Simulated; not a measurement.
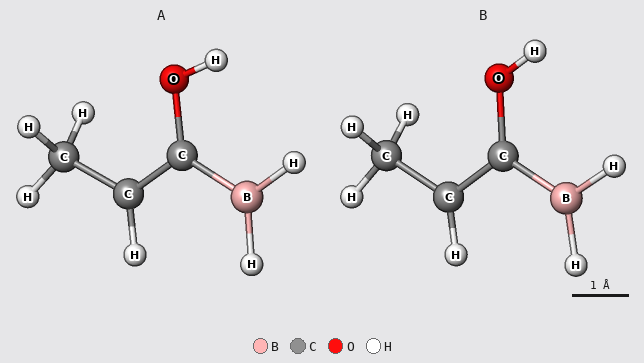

Two geometries of C₃H₇BO (coarse preliminary run), drawn at one scale. One is the start of a relaxation, the other its converged end. A ball-and-stick model, seen at a tilt.

Method: RKS PBE-D4/def2-SVP. Settings: force threshold 0.03 eV/Å; at most 200 steps.

Q: Which one is relaxed?

A: Structure A is the relaxed one. The start comes from a force field. The largest move after the best rigid fit is that of an H atom, 0.18 Å. By element the largest moves are H 0.18 Å, C 0.07 Å, O 0.06 Å, B 0.05 Å. Some distances before and after: C–H 1.043 → 1.100 Å, C–H 1.077 → 1.106 Å, C–O 1.402 → 1.376 Å, B–H 1.197 → 1.223 Å. Bond angles that change, for instance: C–O–H 120.4° → 107.1°, C–C–H 107.0° → 112.9°, H–C–H 110.1° → 104.9°. The energy falls by 0.401 eV in 6 geometry steps. The largest force component goes from 3 to 0.0085 eV/Å. Cost: 9 s on 4 threads of Arm Neoverse V1, on a shared host.
